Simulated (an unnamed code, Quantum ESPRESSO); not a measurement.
# Quantum ESPRESSO and the unnamed code on the carriers of CdH2 (invented, CdI2 type), part 3 of 4

How far can the band-edge numbers of CdH2 (invented, CdI2 type) be trusted? Compute them twice, with different programs.

Quantum ESPRESSO 7.5 and the unnamed code; DFT PBE, scalar-relativistic, plane waves, SG15 norm-conserving pseudopotentials (the session's first sound run).

So far, bulk modulus (GPa): step 6 (deformation potentials, Quantum ESPRESSO) 1.9.

## Step 7: Zone-centre phonons and dielectric response, Quantum ESPRESSO

The response to fields and displacements at Γ gives ε∞, the Born charges and the optical modes.

This step: DFT PBE, scalar-relativistic, plane waves, SG15 norm-conserving pseudopotentials (Quantum ESPRESSO 7.5).

Contents of ph.in:

```
phonons
 &inputph
    prefix='x',
    outdir='./tmp',
    fildyn='g.dyn',
    tr2_ph=1.0d-16,
    epsil=.true.,
 /
0.000000000 0.000000000 0.000000000
```

Contents of scf.in:

```
 &control
    calculation='scf',
    prefix='x',
    outdir='./tmp',
    pseudo_dir='./pseudo',
    tprnfor=.true.,
    tstress=.true.,
 /
 &system
    ibrav=0,
    nat=3,
    ntyp=2,
    ecutwfc=60.0,
    occupations='fixed',
    nbnd=13,
 /
 &electrons
    conv_thr=1.0d-12,
    mixing_beta=0.7,
    electron_maxstep=100,
 /
ATOMIC_SPECIES
 Cd    112.4140  Cd.upf
 H       1.0080  H.upf
CELL_PARAMETERS angstrom
     3.169670941    0.000000000    0.000000000
    -1.584835470    2.745015557    0.000000000
     0.000000000    0.000000000    5.156278578
ATOMIC_POSITIONS crystal
 Cd     0.000000000   0.000000000   0.000000000
 H      0.333333333   0.666666667   0.197676118
 H      0.666666667   0.333333333   0.802323882
K_POINTS automatic
 9 9 4 0 0 0
```

Started as:

```bash
> OMP_NUM_THREADS=1 mpirun -n 4 ph.x -nk 4 -in ph.in > ph.out
```

The program printed:

```text
[banner, memory and clock lines left out]
Program PHONON v.7.5

     ./tmp/x.save/

     IMPORTANT: XC functional enforced from input :
     Exchange-correlation= PBE
                           (   1   4   3   4   0   0   0)
     Any further DFT definition will be discarded
     Please, verify this is what you really want

     G-vector sticks info

     Reading collected, re-writing distributed wavefunctions in ./tmp/

     Number and degeneracy of irreps per q-point
       N         xq(1)         xq(2)         xq(3)   N irreps
       1   0.000000000   0.000000000   0.000000000       6
        1   2   1   1   2   2

     Calculation of q =    0.0000000   0.0000000   0.0000000

     phonons

     bravais-lattice index     =            0
     lattice parameter (alat)  =       5.9898  a.u.
     unit-cell volume          =     302.7554 (a.u.)^3
     number of atoms/cell      =            3
     number of atomic types    =            2
     kinetic-energy cut-off    =      60.0000  Ry
     charge density cut-off    =     240.0000  Ry
     convergence threshold     =      1.0E-16
     beta                      =       0.7000
     number of iterations used =            4
     Exchange-correlation= PBE
                           (   1   4   3   4   0   0   0)

     celldm(1)=    5.98981  celldm(2)=    0.00000  celldm(3)=    0.00000
     celldm(4)=    0.00000  celldm(5)=    0.00000  celldm(6)=    0.00000

     crystal axes: (cart. coord. in units of alat)
               a(1) = (  1.0000  0.0000  0.0000 )
               a(2) = ( -0.5000  0.8660  0.0000 )
               a(3) = (  0.0000  0.0000  1.6268 )

     reciprocal axes: (cart. coord. in units 2 pi/alat)
               b(1) = (  1.0000  0.5774 -0.0000 )
               b(2) = (  0.0000  1.1547  0.0000 )
               b(3) = (  0.0000 -0.0000  0.6147 )

     Atoms inside the unit cell:

     Cartesian axes

     site n.  atom      mass           positions (alat units)
        1  Cd    112.4140   tau(    1) = (    0.00000    0.00000    0.00000  )
        2  H       1.0080   tau(    2) = (   -0.00000    0.57735    0.32157  )
        3  H       1.0080   tau(    3) = (    0.50000    0.28868    1.30518  )

     Computing dynamical matrix for
                    q = (   0.0000000   0.0000000   0.0000000 )

     13 Sym.Ops. (with q -> -q+G )

     G cutoff =  218.1110  (  19027 G-vectors)     FFT grid: ( 30, 30, 50)
     number of k points=    43
                       cart. coord. in units 2pi/alat
        k(    1) = (   0.0000000   0.0000000   0.0000000), wk =   0.0061728
        k(    2) = (   0.0000000   0.0000000   0.1536802), wk =   0.0123457
        k(    3) = (   0.0000000   0.0000000  -0.3073603), wk =   0.0061728
        k(    4) = (   0.0000000   0.1283001   0.0000000), wk =   0.0370370
        k(    5) = (   0.0000000   0.1283001   0.1536802), wk =   0.0370370
        k(    6) = (   0.0000000   0.1283001  -0.3073603), wk =   0.0370370
        k(    7) = (   0.0000000   0.2566001   0.0000000), wk =   0.0370370
        k(    8) = (   0.0000000   0.2566001   0.1536802), wk =   0.0370370
        k(    9) = (   0.0000000   0.2566001  -0.3073603), wk =   0.0370370
        k(   10) = (   0.0000000   0.3849002   0.0000000), wk =   0.0370370
        k(   11) = (   0.0000000   0.3849002   0.1536802), wk =   0.0370370
        k(   12) = (   0.0000000   0.3849002  -0.3073603), wk =   0.0370370
        k(   13) = (   0.0000000   0.5132002   0.0000000), wk =   0.0370370
        k(   14) = (   0.0000000   0.5132002   0.1536802), wk =   0.0370370
        k(   15) = (   0.0000000   0.5132002  -0.3073603), wk =   0.0370370
        k(   16) = (   0.1111111   0.1924501   0.0000000), wk =   0.0370370
[...]
k(   36) = (   0.3333333   0.5773503  -0.3073603), wk =   0.0123457
        k(   37) = (   0.0000000   0.1283001  -0.1536802), wk =   0.0370370
        k(   38) = (   0.0000000   0.2566001  -0.1536802), wk =   0.0370370
        k(   39) = (   0.0000000   0.3849002  -0.1536802), wk =   0.0370370
        k(   40) = (   0.0000000   0.5132002  -0.1536802), wk =   0.0370370
        k(   41) = (  -0.1111111   0.3207501  -0.1536802), wk =   0.0740741
        k(   42) = (  -0.1111111   0.4490502  -0.1536802), wk =   0.0740741
        k(   43) = (  -0.2222222   0.5132002  -0.1536802), wk =   0.0740741

     PseudoPot. # 1 for Cd read from file:
     ./pseudo/Cd.upf
     Pseudo is Norm-conserving, Zval = 20.0
     Using radial grid of  602 points,  6 beta functions with:
                l(1) =   0
                l(2) =   0
                l(3) =   1
                l(4) =   1
                l(5) =   2
                l(6) =   2

     PseudoPot. # 2 for H  read from file:
     ./pseudo/H.upf
     Pseudo is Norm-conserving, Zval =  1.0
     Using radial grid of  602 points,  2 beta functions with:
                l(1) =   0
                l(2) =   0

     Mode symmetry, D_3d (-3m)  point group:

     Electric field:
     Dielectric constant
     Born effective charges as d Force / d E

     Atomic displacements:
     There are    6 irreducible representations

     Representation     1      1 modes -  To be done

     Representation     2      2 modes -  To be done

     Representation     3      1 modes -  To be done

     Representation     4      1 modes -  To be done

     Representation     5      2 modes -  To be done

     Representation     6      2 modes -  To be done

     Alpha used in Ewald sum =   2.3000

     Electric Fields Calculation

      thresh= 1.000E-02 alpha_mix =  0.700 |ddv_scf|^2 =  2.823E-06

      thresh= 1.680E-04 alpha_mix =  0.700 |ddv_scf|^2 =  1.859E-06

      thresh= 1.363E-04 alpha_mix =  0.700 |ddv_scf|^2 =  2.061E-08

      thresh= 1.436E-05 alpha_mix =  0.700 |ddv_scf|^2 =  1.585E-10

      thresh= 1.259E-06 alpha_mix =  0.700 |ddv_scf|^2 =  6.530E-12

      thresh= 2.555E-07 alpha_mix =  0.700 |ddv_scf|^2 =  9.877E-14

      thresh= 3.143E-08 alpha_mix =  0.700 |ddv_scf|^2 =  6.061E-15

      thresh= 7.785E-09 alpha_mix =  0.700 |ddv_scf|^2 =  4.052E-16

      thresh= 2.013E-09 alpha_mix =  0.700 |ddv_scf|^2 =  3.756E-17

     End of electric fields calculation

          Dielectric constant in cartesian axis

          (       7.506020015      -0.000000001       0.000000000 )
          (      -0.000000001       7.506020013      -0.000000000 )
          (       0.000000000       0.000000000       2.643160093 )

          Effective charges (d Force / dE) in cartesian axis without acoustic sum rule applied (asr)

           atom    1  Cd    Mean Z*:        2.06518
      Ex  (        2.73653        0.00000        0.00000 )
      Ey  (        0.00000        2.73653       -0.00000 )
      Ez  (        0.00000        0.00000        0.72246 )
           atom    2  H     Mean Z*:       -1.03189
      Ex  (       -1.36692        0.00000        0.00000 )
      Ey  (        0.00000       -1.36692        0.00000 )
      Ez  (        0.00000        0.00000       -0.36183 )
           atom    3  H     Mean Z*:       -1.03189
      Ex  (       -1.36692        0.00000        0.00000 )
      Ey  (        0.00000       -1.36692        0.00000 )
      Ez  (        0.00000       -0.00000       -0.36183 )

          Effective charges Sum: Mean:        0.00140
              0.00270        0.00000        0.00000
              0.00000        0.00270        0.00000
              0.00000       -0.00000       -0.00120

          Effective charges (d Force / dE) in cartesian axis with asr applied:
           atom    1  Cd    Mean Z*:        2.06471
      E*x (        2.73563        0.00000        0.00000 )
      E*y (        0.00000        2.73563       -0.00000 )
      E*z (       -0.00000        0.00000        0.72286 )
           atom    2  H     Mean Z*:       -1.03235
      E*x (       -1.36782       -0.00000        0.00000 )
      E*y (       -0.00000       -1.36782        0.00000 )
      E*z (        0.00000       -0.00000       -0.36143 )
           atom    3  H     Mean Z*:       -1.03235
      E*x (       -1.36782       -0.00000        0.00000 )
      E*y (       -0.00000       -1.36782        0.00000 )
      E*z (       -0.00000       -0.00000       -0.36143 )

     Representation #   1 mode #   1

     Self-consistent Calculation

      thresh= 1.000E-02 alpha_mix =  0.700 |ddv_scf|^2 =  5.964E-07

      thresh= 7.723E-05 alpha_mix =  0.700 |ddv_scf|^2 =  5.295E-08

      thresh= 2.301E-05 alpha_mix =  0.700 |ddv_scf|^2 =  1.523E-09

      thresh= 3.903E-06 alpha_mix =  0.700 |ddv_scf|^2 =  8.808E-11

      thresh= 9.385E-07 alpha_mix =  0.700 |ddv_scf|^2 =  7.103E-13

      thresh= 8.428E-08 alpha_mix =  0.700 |ddv_scf|^2 =  1.906E-14

      thresh= 1.381E-08 alpha_mix =  0.700 |ddv_scf|^2 =  6.880E-16

[...]
End of self-consistent calculation

     Convergence has been achieved

     Representation #   2 modes #   2   3

     Self-consistent Calculation

[...]
End of self-consistent calculation

     Convergence has been achieved

     Representation #   3 mode #   4

     Self-consistent Calculation

[...]
End of self-consistent calculation

     Convergence has been achieved

     Representation #   4 mode #   5

     Self-consistent Calculation

[...]
End of self-consistent calculation

     Convergence has been achieved

     Representation #   5 modes #   6   7

     Self-consistent Calculation

[...]
thresh= 4.897E-09 alpha_mix =  0.700 |ddv_scf|^2 =  4.075E-17

     End of self-consistent calculation

     Convergence has been achieved

     Representation #   6 modes #   8   9

     Self-consistent Calculation

      thresh= 1.000E-02 alpha_mix =  0.700 |ddv_scf|^2 =  1.702E-05

      thresh= 4.125E-04 alpha_mix =  0.700 |ddv_scf|^2 =  1.892E-06

      thresh= 1.375E-04 alpha_mix =  0.700 |ddv_scf|^2 =  5.017E-10

      thresh= 2.240E-06 alpha_mix =  0.700 |ddv_scf|^2 =  1.115E-11

      thresh= 3.339E-07 alpha_mix =  0.700 |ddv_scf|^2 =  9.992E-14

      thresh= 3.161E-08 alpha_mix =  0.700 |ddv_scf|^2 =  1.881E-15

      thresh= 4.337E-09 alpha_mix =  0.700 |ddv_scf|^2 =  1.919E-17

     End of self-consistent calculation

     Convergence has been achieved

     Number of q in the star =    1
     List of q in the star:
          1   0.000000000   0.000000000   0.000000000

          Dielectric constant in cartesian axis

          (       7.506020015      -0.000000001       0.000000000 )
          (      -0.000000001       7.506020013      -0.000000000 )
          (       0.000000000       0.000000000       2.643160093 )

          Effective charges (d Force / dE) in cartesian axis without acoustic sum rule applied (asr)

           atom    1  Cd    Mean Z*:        2.06518
      Ex  (        2.73653        0.00000        0.00000 )
      Ey  (        0.00000        2.73653       -0.00000 )
      Ez  (        0.00000        0.00000        0.72246 )
           atom    2  H     Mean Z*:       -1.03189
      Ex  (       -1.36692        0.00000        0.00000 )
      Ey  (        0.00000       -1.36692        0.00000 )
      Ez  (        0.00000        0.00000       -0.36183 )
           atom    3  H     Mean Z*:       -1.03189
      Ex  (       -1.36692        0.00000        0.00000 )
      Ey  (        0.00000       -1.36692        0.00000 )
      Ez  (        0.00000       -0.00000       -0.36183 )

          Effective charges Sum: Mean:        0.00140
              0.00270        0.00000        0.00000
              0.00000        0.00270        0.00000
              0.00000       -0.00000       -0.00120

          Effective charges (d Force / dE) in cartesian axis with asr applied:
           atom    1  Cd    Mean Z*:        2.06471
      E*x (        2.73563        0.00000        0.00000 )
      E*y (        0.00000        2.73563       -0.00000 )
      E*z (       -0.00000        0.00000        0.72286 )
           atom    2  H     Mean Z*:       -1.03235
      E*x (       -1.36782       -0.00000        0.00000 )
      E*y (       -0.00000       -1.36782        0.00000 )
      E*z (        0.00000       -0.00000       -0.36143 )
           atom    3  H     Mean Z*:       -1.03235
      E*x (       -1.36782       -0.00000        0.00000 )
      E*y (       -0.00000       -1.36782        0.00000 )
      E*z (       -0.00000       -0.00000       -0.36143 )

     Diagonalizing the dynamical matrix

     q = (    0.000000000   0.000000000   0.000000000 )

 **************************************************************************
     freq (    1) =      -0.151667 [THz] =      -5.059080 [cm-1]
     freq (    2) =      -0.151667 [THz] =      -5.059080 [cm-1]
     freq (    3) =       0.104460 [THz] =       3.484414 [cm-1]
     freq (    4) =       8.694907 [THz] =     290.030881 [cm-1]
     freq (    5) =       8.694907 [THz] =     290.030881 [cm-1]
     freq (    6) =      22.946316 [THz] =     765.406709 [cm-1]
     freq (    7) =      24.649326 [THz] =     822.213029 [cm-1]
     freq (    8) =      24.649326 [THz] =     822.213029 [cm-1]
     freq (    9) =      28.857863 [THz] =     962.594708 [cm-1]
 **************************************************************************

     Mode symmetry, D_3d (-3m)  point group:

     freq (   1-   2) =         -5.1  [cm-1]   --> E_u  L_3'       I
     freq (   3-   3) =          3.5  [cm-1]   --> A_2u L_2'       I
     freq (   4-   5) =        290.0  [cm-1]   --> E_u  L_3'       I
     freq (   6-   6) =        765.4  [cm-1]   --> A_2u L_2'       I
     freq (   7-   8) =        822.2  [cm-1]   --> E_g  L_3        R
     freq (   9-   9) =        962.6  [cm-1]   --> A_1g L_1        R
```

ε∞:

```
7.51 0.00 0.00
0.00 7.51 0.00
0.00 0.00 2.64
```

Born charge (rows field, columns displacement), before the sum rule (e), principal values of the symmetric part by kind of site:

```csv
atom,atoms with these values,low,middle,high,mean
Cd1,1,0.72,2.74,2.74,2.07
H2,2,-1.37,-1.37,-0.36,-1.03
```

In full for Cd1:

```
2.74 0.00 0.00
0.00 2.74 0.00
0.00 0.00 0.72
```

Normalised displacements of the dynamical-matrix file; no sum rule. Modes at Γ, with each element's share of the kinetic energy (negative means imaginary):

```csv
mode,frequency (cm⁻¹),symmetry,Cd %,H %
1,-5.1,E_u L_3' I,98,2
2,-5.1,E_u L_3' I,98,2
3,3.5,A_2u L_2' I,98,2
4,290.0,E_u L_3' I,2,98
5,290.0,E_u L_3' I,2,98
6,765.4,A_2u L_2' I,2,98
7,822.2,E_g L_3 R,0,100
8,822.2,E_g L_3 R,0,100
9,962.6,A_1g L_1 R,0,100
```

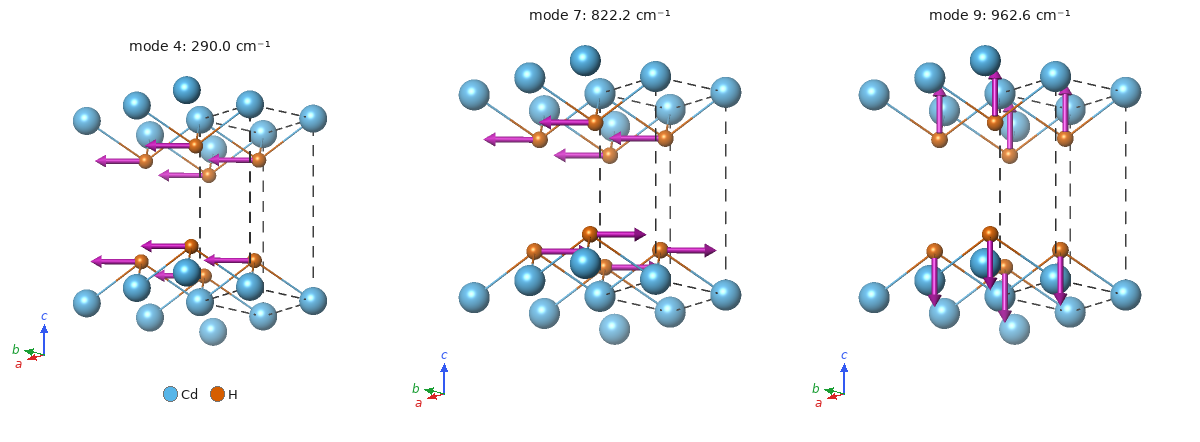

Displacement patterns of modes 4, 7 and 9 at Γ; arrows are exaggerated. Bonds to atoms that aren't drawn are left out. 2×2×1 cells are drawn. Some periodic images of atoms are drawn too.

## Step 8: Modes, infrared intensities and the static constant, Quantum ESPRESSO

The dynamical matrix is diagonalised with the sum rule, and the modes' dipoles give the ionic part of the static constant.

Contents of dynmat.in:

```
 &input
    fildyn='g.dyn',
    asr='simple',
    fileig='dynmat.eig',
    lperm=.true.,
 /
```

Started as:

```bash
> dynmat.x -in dynmat.in > dynmat.out
```

The program printed:

```text
[banner, memory and clock lines left out]
Program DYNMAT v.7.5

     Reading Dynamical Matrix from file g.dyn
     ...Force constants read
     ...epsilon and Z* read
     A direction for q was not specified:TO-LO splitting will be absent

     Polarizability (A^3 units)
     multiply by 0.380466 for Clausius-Mossotti correction
        23.227416   -0.000000    0.000000
        -0.000000   23.227416    0.000000
         0.000000   -0.000000    5.866315

     IR activities are in (D/A)^2/amu units

# mode   [cm-1]    [THz]      IR
    1     -0.00   -0.0000    0.0000
    2      0.00    0.0000    0.0000
    3      0.00    0.0000    0.0000
    4    291.43    8.7369   87.1792
    5    291.43    8.7369   87.1792
    6    765.45   22.9477    6.0871
    7    822.72   24.6644    0.0000
    8    822.72   24.6644    0.0000
    9    962.63   28.8590    0.0000

Electronic dielectric permittivity tensor (relative, adimensional)
         7.506020   -0.000000    0.000000
        -0.000000    7.506020    0.000000
         0.000000   -0.000000    2.643160

 ... with zone-center polar mode contributions
        56.303472    0.000000   -0.000000
         0.000000   56.303472   -0.000000
        -0.000000   -0.000000    3.137048

00     0.000000   0.000000   )
 ( -0.560646   0.000000     0.430902   0.000000    -0.000000   0.000000   )
 (  0.560646   0.000000    -0.430902   0.000000     0.000000   0.000000   )
     freq (    9) =      28.858980 [THz] =     962.631954 [cm-1]
 (  0.000000   0.000000    -0.000000   0.000000     0.000000   0.000000   )
 (  0.000000   0.000000    -0.000000   0.000000    -0.707107   0.000000   )
 (  0.000000   0.000000     0.000000   0.000000     0.707107   0.000000   )
 **************************************************************************
```

Unit eigenvectors of the mass-weighted matrix after the sum rule; no LO-TO term. The modes at Γ (shares of kinetic energy by element, %):

```csv
mode,frequency (cm⁻¹),symmetry,Cd %,H %
1,0.0,E_u L_3' I,98,2
2,0.0,E_u L_3' I,98,2
3,0.0,A_2u L_2' I,98,2
4,291.4,E_u L_3' I,2,98
5,291.4,E_u L_3' I,2,98
6,765.4,A_2u L_2' I,2,98
7,822.7,E_g L_3 R,0,100
8,822.7,E_g L_3 R,0,100
9,962.6,A_1g L_1 R,0,100
```

Each mode apart, no LO-TO term. Infrared lines, with heights relative to the strongest:

```csv
position (cm⁻¹),lines merged,label,"IR intensity, relative"
291,2,E_u L_3' I,100
765,1,A_2u L_2' I,3.5
823,2,E_g L_3 R,0.0
963,1,A_1g L_1 R,0.0
```

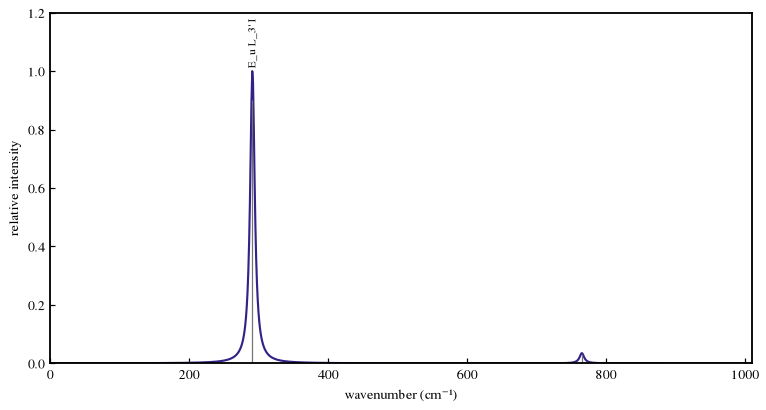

The infrared spectrum, broadened with Lorentzians of width 8 cm⁻¹; bars mark the lines.

ε₀ (ions relaxed, fixed cell):

```
56.30  0.00  0.00
 0.00 56.30  0.00
 0.00  0.00  3.14
```

(Continued in part 4 of 4.)

[Launcher and loader lines and one remark on files are left out of these logs.]

[Logs are printed without paths, hosts, clocks, repeated set-up lines and the standing remarks that a program may print on its own settings, such as how far it seeks lower states.]

[Hosts, paths, dates, database ids (printed as entryN), source tags and the programs' standing remarks are cut or masked in the printed files.]
